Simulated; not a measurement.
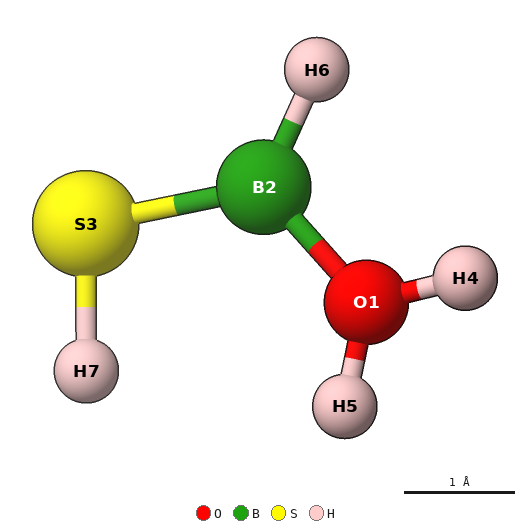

The view is orthographic, and the bar gives the scale. The species has charge +1 and is a spin singlet. The geometry was computed by an optimisation with PBE0-D4/def2-TZVP. No frequency run is at hand to confirm it as a minimum.

Reconstruct the coordinates (Å) as seen: x to the right, y up, z towards the viewer, origin at the mean of the atomic positions.

```xyz
7
BH4OS
O    0.83  -0.36   0.31
B   -0.11   0.69  -0.10
S   -1.74   0.35  -0.61
H    1.73  -0.14   0.59
H    0.63  -1.31   0.33
H    0.38   1.76  -0.03
H   -1.73  -0.99  -0.49
```

Timing: the PBE0-D4/def2-TZVP relaxation behind this (7 atoms in its input) took 12 s (wall time) on 2 threads of Intel Xeon Platinum 8259CL. The host was shared, so the time is rough. The program was a development build.
